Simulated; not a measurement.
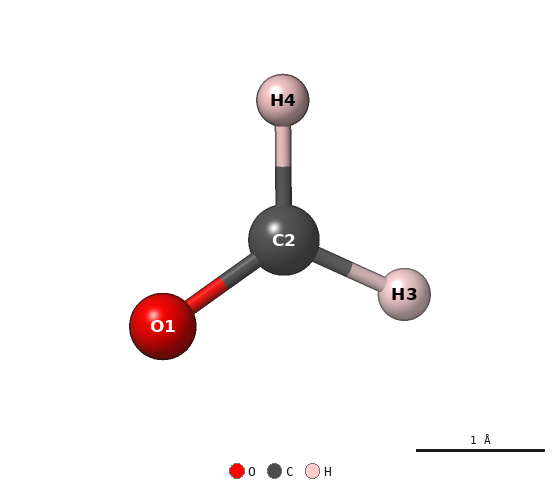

Orthographic view. Distant atoms are faded towards the background colour. The computed structure is the end point of a PBE0-D4/def2-TZVP optimisation.

Give the geometry as a Z-matrix, atoms in numerical order, with these reference atoms: 2 to 1; 3 to 2, 1; 4 to 2, 3, 1.

```
O  
C    1   1.195
H    2   1.109   1   122.0
H    2   1.109   3   116.0   1   180.0
```

Timing: the PBE0-D4/def2-TZVP relaxation behind this (4 atoms in its input) took 2 s of wall time on 4 threads of AMD EPYC 7R13. The host was shared with other jobs. The program was a development build.
